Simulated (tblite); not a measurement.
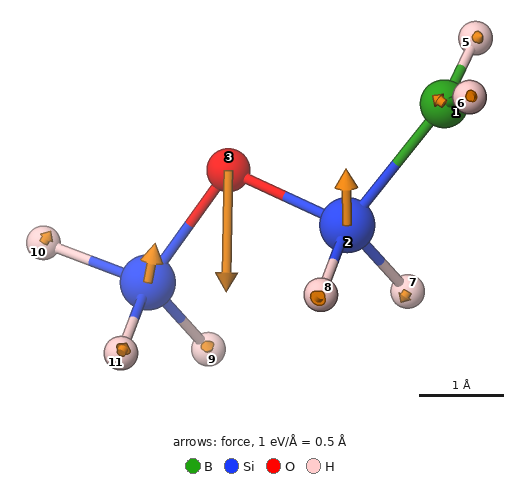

Starting geometry of BSi2H7O with the computed forces as orange arrows. A ball-and-stick model, seen from a free direction.

Method: GFN2-xTB geometry optimisation, gas phase in tblite 0.8.0. 

Q: Is this structure relaxed? If not, where do the atoms go?

A: It isn't relaxed: the largest force vector, on the O atom, is 2.95 eV/Å. The final displacements follow the starting forces only in part (cosine between the two patterns 0.36). The largest move after the best rigid fit is that of an H atom, 1.46 Å. By element the largest moves are H 1.46 Å, O 1.38 Å, Si 0.60 Å, B 0.43 Å. Some distances before and after: Si–Si 2.743 → 3.228 Å, O–Si 1.729 → 1.611 Å, O–Si 1.703 → 1.635 Å, H–Si 1.479 → 1.462 Å. Bond angles that change, for instance: Si–O–Si 106.1° → 167.8°, O–Si–H 110.9° → 102.6°, B–Si–H 107.8° → 115.4°. Among other motions, groups turn about B–Si by about 60°. After 113 geometry steps the energy has fallen by 17.3 kcal/mol.

Timing: the GFN2-xTB geometry optimisation behind this (11 atoms in its input) took 0.87 s of wall time on one thread of Arm Neoverse N1, with a peak memory of 0.18 GiB. The host was shared, so the time is rough.
